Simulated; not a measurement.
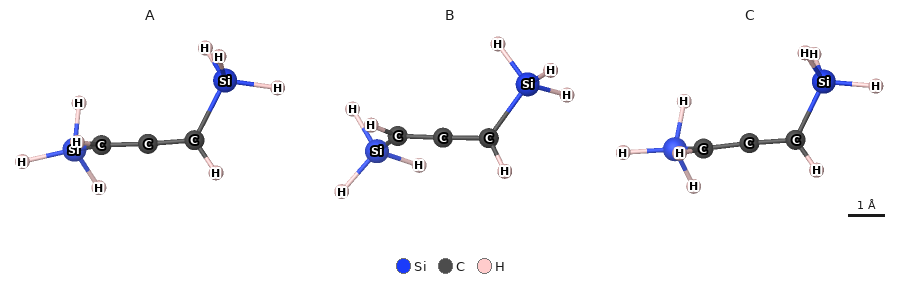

3 geometries from one relaxation of C₃H₈Si₂ (coarse preliminary run), in shuffled order. A ball-and-stick model, seen from a free direction.

The start comes from a force field.

Level of theory: RKS PBE-D4/def2-SVP. (force threshold 0.03 eV/Å; at most 200 steps)

Question: Order the frames from highest to lowest energy.

Answer: C, A, B. They are steps 0, 8, 21, at +0.506 eV, +0.067 eV relative to the last. An H atom moves most after the best rigid fit: 1.38 Å. Largest moves by element: H 1.38 Å, C 0.39 Å, Si 0.19 Å. Near-neighbour distances that change, for instance: C–Si 1.785 → 1.880 Å, C–H 1.039 → 1.107 Å, C–Si 1.819 → 1.880 Å, H–Si 1.447 → 1.502 Å. Bond angles that change, for instance: C–C–C 172.8° → 177.3°, C–C–H 123.1° → 118.9°, C–Si–H 112.7° → 109.1°. Among other motions, groups turn about C–Si by about 60°, C–Si by about 60°. Over 19 accepted moves (21 points after the start) the energy falls by 0.506 eV. Largest force component: 2.2 eV/Å at the start, 0.027 eV/Å at the end. The line search rejected the trial steps at points 7, 16 of the run, counted from 0. The run took 28 s on 4 threads of Arm Neoverse V1 (shared host).
